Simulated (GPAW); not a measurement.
# Transmission: Ag chain with one Pd atom in line

The transmission of an Ag chain with one Pd atom in line, at zero bias (PBE in GPAW, DZP basis). The grey steps count the channels that the perfect lead has open at each energy, the most that could pass. The atoms stand where they were built, without relaxation. Both spins are treated alike.

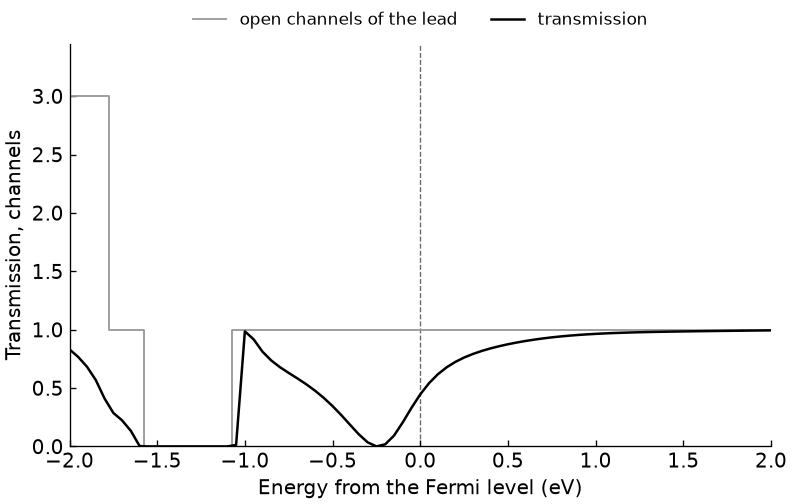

At the Fermi level the lead offers one channel for each spin, of which 0.446 gets through. That makes a conductance of 0.446 G₀ (G₀ = 2e²/h). From 0.9 to 2.0 eV over 95 % of what the lead offers passes. The leads are straight, evenly spaced chains, which a free chain of such atoms needn't be.

Unless a measurement is named, the values are calculated.

Cost of the run (GPAW, transmission, PBE, LCAO, Ag12Pd, 13 atoms, k-mesh 1×1×3, basis dzp, transverse mesh 1×1): 2.9 min of wall time on 1 thread of Arm Neoverse N1, shared host.
